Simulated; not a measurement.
# CsPbCl3 in I4/mcm, a phase reached by a soft mode: following an unstable mode, part 2 of 2

Which phase does CsPbCl3 in I4/mcm, a phase reached by a soft mode fall into along its unstable mode, and how much energy does it gain?

DFT PBE, scalar-relativistic, plane waves, PAW; PAW set soft_1.

So far. Step 4 (The mode frozen in, largest atomic shift 0.22 Å): The run ends at a pressure of -0.01 GPa, with forces up to 0.012 eV/Å.

The structure was built from a prototype and need not be the compound's stable phase.

**5. Energy along the mode, all amplitudes (two of the runs are shown above)**

An imaginary frequency means negative curvature, so the energy should fall and then rise again as anharmonic terms take over.

Numbers from this step:

| Item | Value |
| --- | --- |
| depth at the lowest point sampled | 0.121 meV/atom |
| largest atomic shift at that point | 0.22 Å |

Energy from the parent against largest atomic shift:

| largest atomic shift (Å) | energy from the parent (meV/atom) |
| --- | --- |
| 0.000 | 0 |
| 0.040 | -0.011 |
| 0.080 | -0.042 |
| 0.140 | -0.104 |
| 0.220 | -0.121 |
| 0.320 | 0.287 |
| 0.450 | 2.59 |
| 0.600 | 10.5 |

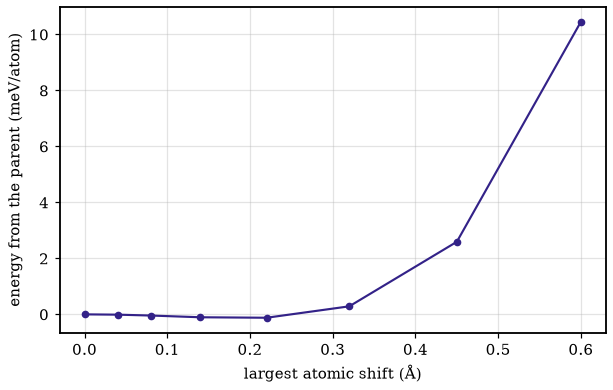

Energy from the parent, plotted against largest atomic shift.

Displacement at unit largest shift by atom:

| atom | x (Å) | y (Å) | z (Å) | size |
| --- | --- | --- | --- | --- |
| Cs1 | -0.317 | 0.317 | 0.000 | 0.448 |
| Cs2 | 0.317 | -0.317 | 0.000 | 0.448 |
| Pb3 | 0.000 | 0.000 | 0.000 | 0.000 |
| Pb4 | 0.000 | 0.000 | 0.000 | 0.000 |
| Cl5 | 0.000 | 0.000 | 0.000 | 0.000 |
| Cl6 | 0.000 | 0.000 | 0.000 | 0.000 |
| Cl7 | 0.707 | 0.707 | 0.000 | 1.000 |
| Cl8 | -0.707 | -0.707 | 0.000 | 1.000 |
| Cl9 | 0.000 | 0.000 | 0.720 | 0.720 |
| Cl10 | 0.000 | 0.000 | -0.720 | 0.720 |

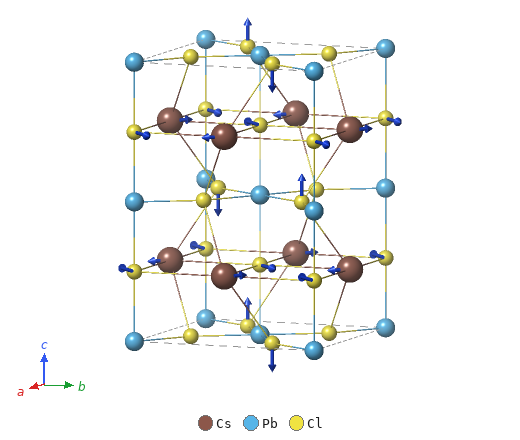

Displacement at unit largest shift as arrows, the longest 1.000 Å. Some periodic images of atoms are drawn too.

The lowest of the steps tried is at 0.22 Å, 0.121 meV/atom below the parent; the bottom of the well need not coincide with a step.

**6. Relaxation from the frozen mode**

Starting from the lowest point found, all atoms and the cell are let go, so that strain and other modes of the same symmetry can join in.

input.yaml reads:

```yaml
crystal:
  lattice:
    - [-3.9836070604, 3.9836070604, 5.797659647]
    - [3.9836070604, -3.9836070604, 5.797659647]
    - [3.9836070604, 3.9836070604, -5.797659647]
  atoms:
    - { symbol: Cs, position: [0.7587423295, 0.2412576705, 0.5] }
    - { symbol: Cs, position: [0.2412576705, 0.7587423295, 0.5] }
    - { symbol: Pb, position: [0.0, 0.0, 0.0] }
    - { symbol: Pb, position: [0.5, 0.5, 0.0] }
    - { symbol: Cl, position: [0.8088593284, 0.3088593284, 0.1177186568] }
    - { symbol: Cl, position: [0.1911406716, 0.6911406716, 0.8822813432] }
    - { symbol: Cl, position: [0.7695254564, 0.7695254564, 0.0390509128] }
    - { symbol: Cl, position: [0.2304745436, 0.2304745436, -0.0390509128] }
    - { symbol: Cl, position: [0.3225169051, 0.2047982483, 0.5] }
    - { symbol: Cl, position: [0.6774830949, 0.7952017517, 0.5] }
kpoints:
  mp_grid: { grid: [6, 6, 6] }
hamiltonian:
  xc: pbe
  pseudopotentials: { kind: paw, paw: { folder: soft_1 } }
scf:
  occupations: { method: fixed }
output:
  forces: true
  stress: true
  eigenvalues: true
relax:
  adjacent_minimum: "off"
  f_tol: 0.002
  max_steps: 120
  cell: { stress_tol: 0.03 }
```

Launch:

```bash
dft run input.yaml --threads 8 --pin off --max-ram 16384MiB --backend cpu --events-out ev --progress --plain --runs-dir out
```

Numbers of over 12 decimals in the logs are rounded to 6 here.

Log:

```text
[...]
Crystal: 10 atoms, lattice volume = 368.015 Å³
Basis set: ecut = 420 eV, 7207 PW (Γ), exchange–correlation on 120×120×120 points (8 copies of the dense FFT grid, shifted against one another)
Bands: 54, of which v1, the nominal top of the filled ones, is band 44 counted from 1 (43 counted from 0)
Symmetry: 4 space group operations
[...]
k-points: 68 of 216
[...]
SCF iter   1: F=—  HF=-41654.253456 eV  |F-HF|=—  |Δ(HF+E_count)|=         —  Δρ=2.32e-2  dr2=4.86e0  ethr=3.10e-3  ⟨swp⟩=6.1  Hψ=13855  notcnv=0  defer=465
[...]
SCF iter   8: F=-41651.921397 eV  HF=-41651.921396 eV  |F-HF|=2.83e-8  |Δ(HF+E_count)|=   8.29e-7  Δρ=2.55e-6  dr2=3.86e-8  ethr=1.14e-10  ⟨swp⟩=19.1  Hψ=26220  notcnv=0
SCF 1 converged in 8 iterations: F = -41651.921397 eV  dr2 = 3.86e-8
[...]
relax step   1: F+E_penalty+E_count = -41651.92139651 eV  Δ(F+E_penalty+E_count) = +0.000e0 eV  max|allowed force component| = 8.764e-3 eV/Å  Δτ_max = 0.0000 Å  P = -0.014 GPa  Ω = 368.015 Å³  (8 SCF iters, dr2 threshold 1.00e-7 eV, accepted)
Crystal: 10 atoms, lattice volume = 367.903 Å³
[...]
iter 1 solved again at ethr=1.30e-7 eV; its pass at ethr=3.10e-3 eV (dr2=1.14e-4 eV) is discarded
[...]
SCF iter   5: F=-41651.921925 eV  HF=-41651.921925 eV  |F-HF|=1.46e-9  |Δ(HF+E_count)|=   2.73e-8  Δρ=9.44e-7  dr2=3.50e-9  ethr=2.13e-11  ⟨swp⟩=14.6  Hψ=23197  notcnv=0
SCF 2 converged in 5 iterations: F = -41651.921925 eV  dr2 = 3.50e-9
relax step   2: F+E_penalty+E_count = -41651.92192534 eV  Δ(F+E_penalty+E_count) = -5.288e-4 eV  max|allowed force component| = 5.736e-3 eV/Å  Δτ_max = 0.0080 Å  P = +0.002 GPa  Ω = 367.903 Å³  energy of the carried Pulay correction = +5.214e-6 eV  (5 SCF iters, dr2 threshold 1.88e-8 eV, accepted)
Crystal: 10 atoms, lattice volume = 368.311 Å³
Basis set: ecut = 420 eV, 7231 PW (Γ), exchange–correlation on 120×120×120 points (8 copies of the dense FFT grid, shifted against one another)
[...]
SCF iter   6: F=-41651.922433 eV  HF=-41651.922433 eV  |F-HF|=2.47e-10  |Δ(HF+E_count)|=   2.30e-8  Δρ=6.74e-7  dr2=2.36e-9  ethr=5.02e-12  ⟨swp⟩=16.5  Hψ=23989  notcnv=0
SCF 3 converged in 6 iterations: F = -41651.922433 eV  dr2 = 2.36e-9
relax step   3: F+E_penalty+E_count = -41651.92243288 eV  Δ(F+E_penalty+E_count) = -5.075e-4 eV  max|allowed force component| = 4.161e-3 eV/Å  Δτ_max = 0.0197 Å  P = +0.003 GPa  Ω = 368.311 Å³  energy of the carried Pulay correction = -1.368e-5 eV  (6 SCF iters, dr2 threshold 4.42e-9 eV, accepted)
[...]
relax step   4: F+E_penalty+E_count = -41651.92259276 eV  Δ(F+E_penalty+E_count) = -1.599e-4 eV  max|allowed force component| = 1.595e-3 eV/Å  Δτ_max = 0.0188 Å  P = -0.001 GPa  Ω = 368.454 Å³  energy of the carried Pulay correction = -2.030e-5 eV  (7 SCF iters, dr2 threshold 1.08e-9 eV, accepted)
[...]
relax step   5: F+E_penalty+E_count = -41651.92270781 eV  Δ(F+E_penalty+E_count) = -1.150e-4 eV  max|allowed force component| = 2.245e-3 eV/Å  Δτ_max = 0.0348 Å  P = +0.001 GPa  Ω = 368.526 Å³  energy of the carried Pulay correction = -2.363e-5 eV  (8 SCF iters, accepted)
[...]
relax step   6: F+E_penalty+E_count = -41651.92262072 eV  Δ(F+E_penalty+E_count) = +8.709e-5 eV  max|allowed force component| = 5.434e-3 eV/Å  Δτ_max = 0.0168 Å  P = -0.007 GPa  Ω = 368.720 Å³  energy of the carried Pulay correction = -3.255e-5 eV  (7 SCF iters, dr2 threshold 3.15e-10 eV, rejected (line search))
[...]
relax step   7: F+E_penalty+E_count = -41651.92272066 eV  Δ(F+E_penalty+E_count) = -1.285e-5 eV  max|allowed force component| = 1.024e-3 eV/Å  Δτ_max = 0.0059 Å  P = -0.001 GPa  Ω = 368.611 Å³  energy of the carried Pulay correction = -2.753e-5 eV  (8 SCF iters, accepted)
[...]
relax step   8: F+E_penalty+E_count = -41651.92272133 eV  Δ(F+E_penalty+E_count) = -6.715e-7 eV  max|allowed force component| = 1.230e-3 eV/Å  Δτ_max = 0.0029 Å  P = -0.000 GPa  Ω = 368.594 Å³  energy of the carried Pulay correction = -2.677e-5 eV  (6 SCF iters, accepted)
Basis set: ecut = 420 eV, 7249 PW (Γ), exchange–correlation on 120×108×108 points (8 copies of the dense FFT grid, shifted against one another)
[...]
SCF iter   1: F=—  HF=-41651.922797 eV  |F-HF|=—  |Δ(HF+E_count)|=         —  Δρ=1.23e-5  dr2=2.42e-8  ethr=1.66e-7  ⟨swp⟩=4.0  Hψ=25180  notcnv=0  defer=544
eigensolver tolerance schedule: the retry pair's looser diagonalisation over-reported the residual by 6028.95 of it (diagonalisation noise at 0.48 of the residual, at the tolerance the schedule requests for it); recorded, not acted on — ethr = c·dr2/N_el stays at c = 1.0e-1
[...]
SCF iter   2: F=—  HF=-41651.922749 eV  |F-HF|=—  |Δ(HF+E_count)|=   4.81e-5  Δρ=6.26e-6  dr2=6.37e-9  ethr=2.75e-11  ⟨swp⟩=3.3  Hψ=8392  notcnv=0  defer=530
[...]
SCF iter   4: F=-41651.922756 eV  HF=-41651.922756 eV  |F-HF|=1.16e-10  |Δ(HF+E_count)|=  5.97e-10  Δρ=8.00e-8  dr2=1.41e-11  ethr=1.00e-12  ⟨swp⟩=19.7  Hψ=26141  notcnv=0
SCF 9 converged in 4 iterations: F = -41651.922756 eV  dr2 = 1.41e-11
relax step   9: F+E_penalty+E_count = -41651.92275649 eV  Δ(F+E_penalty+E_count) = -3.516e-5 eV  max|allowed force component| = 1.231e-3 eV/Å  Δτ_max = 0.0000 Å  P = -0.000 GPa  Ω = 368.594 Å³  stress off target by 1.99e-3 GPa  SCF on the basis re-selected at this cell (its energy is not comparable with the rows above)  (4 SCF iters)
basis re-selected at this cell: Δ(F+E_penalty+E_count) = -3.516e-5 eV, ΔP = +0.000 GPa vs the last step (what re-selecting the basis moved, of the pressure what is left beyond the Pulay correction that the steps carried, after the strain that the cell walked since its last selection, with what the two solves' SCF thresholds leave and, on support functions, any second-order correction that the steps lacked; it is no measure of the basis error at this ecutwfc). The dense FFT grid was sized anew with the basis: this SCF ran on 60×54×54 points, the steps before it on 60×60×60, so part of this shift can come from that change (see relax.cell in the input reference). [rest of the remark cut]
SCF converged after 4 iterations
Free energy (F): -41651.922756 eV
[...]
Internal energy: -41651.922756 eV  (E = F + TS)
E sigma→0 (E₀):  -41651.922756 eV
Fermi energy:    2.998827 eV
[...]
--- Forces (eV/Å), atoms counted from 1 ---
  atom   1  Cs    -0.00009330     0.00009330    -0.00013588
  atom   2  Cs     0.00009330    -0.00009330     0.00013588
  atom   3  Pb     0.00000000    -0.00000000     0.00000000
  atom   4  Pb     0.00000000     0.00000000     0.00000000
  atom   5  Cl    -0.00029690    -0.00029690    -0.00000000
  atom   6  Cl     0.00029690     0.00029690     0.00000000
  atom   7  Cl    -0.00067467    -0.00067467     0.00000000
  atom   8  Cl     0.00067467     0.00067467    -0.00000000
  atom   9  Cl    -0.00059555     0.00059555     0.00123065
  atom  10  Cl     0.00059555    -0.00059555    -0.00123065
  max |Σ_I F_I| component: 2.17e-19 eV/Å
--- Stress (GPa, compression-positive) ---
        0.000449       0.001543       0.000283
        0.001543       0.000449      -0.000283
        0.000283      -0.000283      -0.001030
  P = ⅓ Tr σ = -0.0000 GPa (-0.000 kbar)
--- Band table (eV; the first three rows and the last of 68) ---
  k-point 0: bands = [... 40 lower, 1.4056, 1.4306, 1.4648, 2.9988, 5.4446, 5.5901, 5.6079, 7.2368, ... 6 higher]
  k-point 1: bands = [... 40 lower, 1.3604, 1.4393, 1.4802, 2.7185, 5.5434, 5.6697, 6.2694, 7.4533, ... 6 higher]
  k-point 2: bands = [... 40 lower, 1.2376, 1.4522, 1.4908, 2.4408, 5.7407, 5.8515, 6.8828, 7.4175, ... 6 higher]
  k-point 67: bands = [... 40 lower, 1.2587, 1.3780, 1.8504, 2.3868, 5.9473, 5.9562, 6.2416, 8.1197, ... 6 higher]
--- Relaxed structure (8 steps of the walk, 7 accepted, 1 SCFs on fresh bases) ---
  F+E_penalty+E_count = -41651.92275649 eV   max|allowed force component| = 1.231e-3 eV/Å   (the final SCF, on the basis selected at the relaxed cell)
  cell:  # Å, volume = 368.5943 Å³
    - [-4.014128, 4.014128, 5.786433]
    - [3.989163, -3.989163, 5.752125]
    - [4.003949, 3.978983, -5.769279]
  atoms:
    - { symbol: Cs, position: [0.759690, 0.241398, 0.500000] }
    - { symbol: Cs, position: [0.240310, 0.758602, 0.500000] }
    - { symbol: Pb, position: [0, 0, 0] }
    - { symbol: Pb, position: [0.500000, 0.500000, 0.0] }
    - { symbol: Cl, position: [0.805014, 0.305014, 0.110028] }
    - { symbol: Cl, position: [0.194986, 0.694986, 0.889972] }
    - { symbol: Cl, position: [0.774476, 0.774476, 0.048953] }
    - { symbol: Cl, position: [0.225524, 0.225524, -0.048953] }
    - { symbol: Cl, position: [0.323014, 0.214052, 0.5] }
    - { symbol: Cl, position: [0.676986, 0.785948, 0.5] }
```

Elapsed: 1.9 min, on 8 threads of Arm Neoverse V1, shared host; peak memory 1.9 GiB.

The steps of the relaxation:

| step | energy less that of the first step (eV) | largest force component (eV/Å) | pressure (GPa) | volume (Å³) |
| --- | --- | --- | --- | --- |
| 1 | 0.0000 | 0.0088 | -0.01 | 368.02 |
| 2 | -0.0005 | 0.0057 | 0.00 | 367.90 |
| 3 | -0.0010 | 0.0042 | 0.00 | 368.31 |
| 4 | -0.0012 | 0.0016 | 0.00 | 368.45 |
| 5 | -0.0013 | 0.0022 | 0.00 | 368.53 |
| 6 | -0.0012 | 0.0054 | -0.01 | 368.72 |
| 7 | -0.0013 | 0.0010 | 0.00 | 368.61 |
| 8 | -0.0013 | 0.0012 | 0.00 | 368.59 |
| 9* | -0.0014 | 0.0012 | 0.00 | 368.59 |

Relaxation steps marked * repeat the geometry before them on a plane-wave basis chosen anew for their cell, so energy and pressure can jump there. Relaxation step 6 was tried and not accepted.

The run keeps the 4 symmetry operations that it works with, so distortions that break them were not tested.

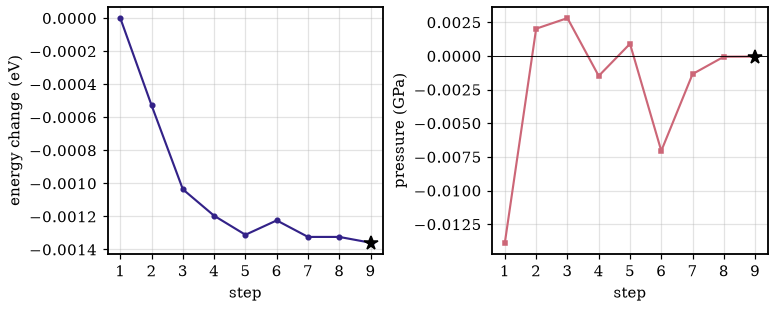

Energy and pressure along the relaxation. Stars mark steps on a basis chosen anew.

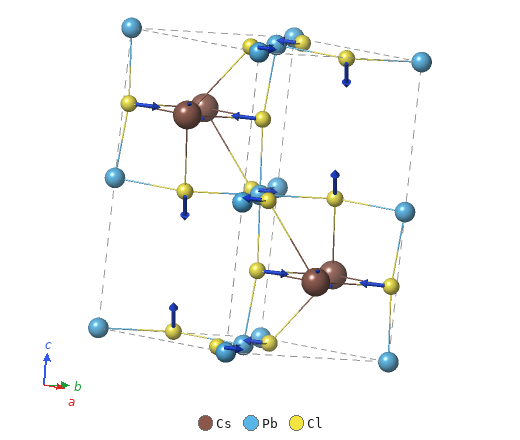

Displacements in the relaxation, exaggerated, measured against the changing cell; the longest in the cell stands for 0.07 Å. Some periodic images of atoms are drawn too.

| cell as run | before | after | change |
| --- | --- | --- | --- |
| a (Å) | 8.084 | 8.106 | +0.3 % |
| b (Å) | 8.084 | 8.057 | -0.3 % |
| c (Å) | 8.084 | 8.071 | -0.2 % |
| α (°) | 120.95 | 120.58 | -0.3 % |
| β (°) | 120.95 | 120.78 | -0.1 % |
| γ (°) | 88.36 | 88.90 | +0.6 % |
| volume (Å³/atom) | 36.80 | 36.86 | +0.2 % |

The atoms that moved most (Å, as changes of fractional coordinates times the final cell):

| atom | dx | dy | dz | length |
| --- | --- | --- | --- | --- |
| Cl10 | -0.035 | 0.035 | -0.056 | 0.075 |
| Cl9 | 0.035 | -0.035 | 0.056 | 0.075 |
| Cl8 | -0.040 | -0.040 | 0.000 | 0.056 |
| Cl7 | 0.040 | 0.040 | 0.000 | 0.056 |
| Cl6 | 0.031 | 0.031 | 0.000 | 0.043 |
| Cl5 | -0.031 | -0.031 | 0.000 | 0.043 |
| Cs2 | 0.003 | -0.003 | -0.006 | 0.008 |
| Cs1 | -0.003 | 0.003 | 0.006 | 0.008 |

This step gave:

| Property | Result |
| --- | --- |
| pressure | -4.40e-5 GPa |
| gap on the k-mesh | 2.446 eV |
| volume per atom | 36.86 Å³ |

The distorted start has space group C2/m; the relaxation ends in C2/m.

**7. The new phase in its own primitive cell**

The relaxed structure is symmetrised, reduced to its primitive cell and relaxed tightly, as its phonons need.

input.yaml reads:

```yaml
crystal:
  lattice:
    - [5.6592073743, -5.6447852044, 0.0]
    - [5.6592073743, 5.6447852044, 0.0]
    - [-5.6240666964, 0.0, 5.7691992661]
  atoms:
    - { symbol: Cs, position: [0.240310412, 0.240310412, 0.4989125664] }
    - { symbol: Cs, position: [0.759689588, 0.759689588, 0.5010874336] }
    - { symbol: Pb, position: [0.5, 0.0, 0.0] }
    - { symbol: Pb, position: [0.0, 0.5, 0.0] }
    - { symbol: Cl, position: [0.8050138464, 0.1949861536, 0.0] }
    - { symbol: Cl, position: [0.1949861536, 0.8050138464, 0.0] }
    - { symbol: Cl, position: [0.7744763917, 0.2255236083, 0.5] }
    - { symbol: Cl, position: [0.2255236083, 0.7744763917, 0.5] }
    - { symbol: Cl, position: [0.6769856594, 0.6769856594, 0.9629338654] }
    - { symbol: Cl, position: [0.3230143406, 0.3230143406, 0.0370661346] }
kpoints:
  mp_grid: { grid: [6, 6, 6] }
hamiltonian:
  xc: pbe
  pseudopotentials: { kind: paw, paw: { folder: soft_1 } }
scf:
  occupations: { method: fixed }
output:
  forces: true
  stress: true
  eigenvalues: true
relax:
  adjacent_minimum: "off"
  f_tol: 0.001
  max_steps: 60
  cell: { stress_tol: 0.01 }
```

Log:

```text
[...]
Crystal: 10 atoms, lattice volume = 368.594 Å³
Basis set: ecut = 420 eV, 7249 PW (Γ), exchange–correlation on 108×108×108 points (8 copies of the dense FFT grid, shifted against one another)
Bands: 54, of which v1, the nominal top of the filled ones, is band 44 counted from 1 (43 counted from 0)
Symmetry: 4 space group operations
[...]
k-points: 68 of 216
[...]
- { symbol: Pb, position: [0.500000, 3.600737058778031e-17, 0] }
    - { symbol: Pb, position: [3.600737058778031e-17, 0.500000, 0] }
    - { symbol: Cl, position: [0.804989, 0.195011, 0] }
    - { symbol: Cl, position: [0.195011, 0.804989, 0] }
    - { symbol: Cl, position: [0.774410, 0.225590, 0.5] }
    - { symbol: Cl, position: [0.225590, 0.774410, 0.5] }
    - { symbol: Cl, position: [0.676875, 0.676875, 0.962794] }
    - { symbol: Cl, position: [0.323125, 0.323125, 0.037206] }
[key lines of the parts left out:]
SCF converged after 4 iterations
Free energy (F): -41651.922759 eV
Fermi energy:    2.998820 eV
P = ⅓ Tr σ = -0.0001 GPa (-0.001 kbar)
```

Elapsed: 39 s, on 8 threads; peak memory 1.8 GiB.

Little changed from the start: no atom moved by 0.005 Å and no cell edge by 0.1 %.

Numbers from this step:

```yaml
pressure: -1.14e-4 GPa
direct_gap_on_mesh: 2.446 eV
```

The largest force component left is 0.28 meV/Å and the pressure is 0.000 GPa, within the tolerances set. The cell now holds 36.86 Å³/atom.

**8. The phases reached**

The phases reached along the modes that were followed are set side by side.

Energies are those of the first relaxation, on the mesh of the frozen mode; space group, volume and gap are those of the last relaxation. Phases, by row:

| mode frozen in | space group | energy from parent (meV/atom) | volume (Å³/atom) | gap on mesh (eV) | lowest zone-centre optical mode (cm⁻¹) | largest shift (Å) |
| --- | --- | --- | --- | --- | --- | --- |
| parent | I4/mcm | 0 | 36.8 | 2.398 | – | – |
| q = (0, 0, 0), 16i cm⁻¹ | C2/c | -0.16 | 36.83 | 2.426 | -12.8 | 0.21 |
| q = (0, 0, 0), 16i cm⁻¹ | C2/m | -0.26 | 36.86 | 2.446 | – | 0.276 |

**9. Summary of results**

* unstable mode of the parent: q = (0, 0, 0), 16i cm⁻¹
* depth at the lowest point sampled: 0.121 meV/atom
* largest atomic shift at that point: 0.22 Å
* space group reached (within 0.01 Å): C2/m
* energy gained over the parent (first relaxation, on the mesh of the frozen mode): 0.257 meV/atom
* volume per atom, phase reached: 36.9 Å³
* gap on the k-mesh, phase reached: 2.45 eV

**Reading.** Along this mode the structure falls into C2/m, 0.257 meV/atom below the parent. At the parent's cell the well is 0.121 meV/atom deep on the steps tried, with its lowest point at a shift of 0.22 Å. Relaxing atoms and cell changes the gain by +0.14 meV/atom against the lowest step (energies at zero smearing). The modes of the phase reached were not computed on this path. How so shallow a well moves with the k mesh was not tested. Of the 2 patterns followed to their end from this parent, this one reaches the lowest energy. Another end point lies within 1 meV/atom; how such a difference moves with mesh and cutoff was not tested. Each path keeps the symmetry of its pattern, so a lower phase may lie along a pattern not tried. Spin-orbit coupling is left out, which can matter for the heavy elements here. The starting cell was built on a prototype and not taken from a measurement, so the phase need not exist.

[Logs are printed without paths, hosts, clocks, repeated set-up lines and the standing remarks that a program may print on its own settings, such as how far it seeks lower states.]

[Hosts, paths, dates, database ids (printed as entryN), source tags and the programs' standing remarks are cut or masked in the printed files.]
